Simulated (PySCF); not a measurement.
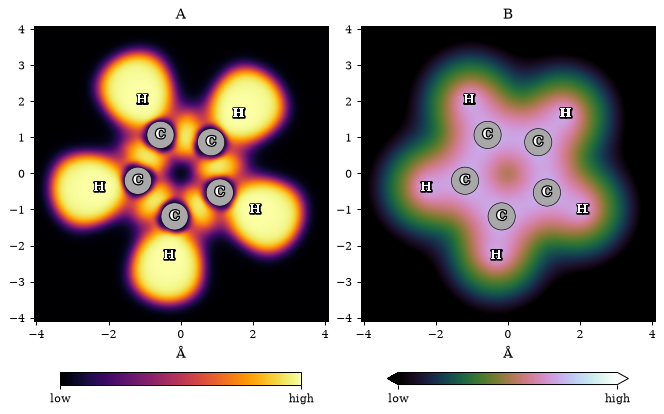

C5H5Na (charge −1, doublet): 2 fields on the plane of atoms C3, C4 and H9, with unlabelled colour scales. Grey discs cover the atomic cores.

Geometry: PBE0-D3(BJ)/ma-def2-SVP.

Method: DFT single point, gas phase, functional PBE0 in PySCF.

```xyz
11

Na   -0.0110    0.0444   -2.1589
C    -0.9433    0.7447    0.2286
C     0.4211    1.1263    0.2316
C     1.2054   -0.0533    0.1948
C     0.3259   -1.1635    0.1686
C    -1.0020   -0.6703    0.1901
H    -1.7998    1.4221    0.2669
H     0.8018    2.1497    0.2724
H     2.2970   -0.0991    0.2024
H     0.6201   -2.2155    0.1534
H    -1.9115   -1.2755    0.1936
```

Q: The panels show electron density and electron localisation function in some order. Assign them.

A: Panel A: electron localisation function. Panel B: electron density. From the grid: C–C (1.42 Å): ρ is about 2 e/Å³ halfway; the ELF peaks at about 0.95 between the atoms: a covalent bond. C–H (1.09 Å): ρ at the midpoint is about 1.9 e/Å³; the ELF climbs to about 1 towards the hydrogen, as it does in any bond to H (an ordinary covalent bond to hydrogen).

Run time: the PySCF run behind this (11 atoms in its input) took 12 s on one thread of Arm Neoverse V1, with a peak memory of 0.56 GiB. The host was shared, so the time is rough.
